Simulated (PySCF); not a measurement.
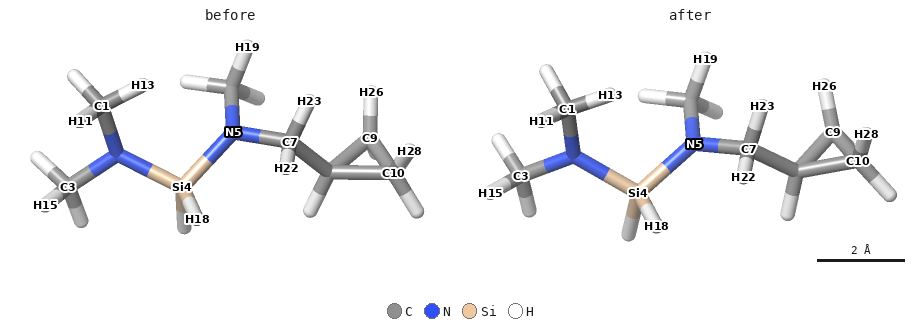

The structure of C7H18N2Si before (left) and after (right) a relaxation, at one scale.

Style: stick. Shown face on.

The start comes from GFN2-xTB. Its atoms were then displaced at random by about 0.01 Å.

All numbers below come from PySCF 2.14.0, density-fitted response routines, PBE0-D3(BJ)/def2-SVP geometry optimisation, gas phase. 

**Describe what moved and what it gained.**

The largest move after the best rigid fit is that of an H atom, 0.54 Å. Largest moves by element: H 0.54 Å, C 0.43 Å, N 0.35 Å, Si 0.17 Å. Some distances before and after: N–Si 1.688 → 1.733 Å, C–H 1.066 → 1.106 Å, C–H 1.058 → 1.094 Å, H–Si 1.473 → 1.500 Å. Bond angles that change, for instance: C–N–Si 119.7° → 123.7°, H–C–H 111.4° → 107.4°, N–C–H 106.6° → 110.1°. Over 10 geometry steps the energy falls by 32.4 kJ/mol. Cost: 6.9 min on 1 thread of Arm Neoverse V1, on a shared host.
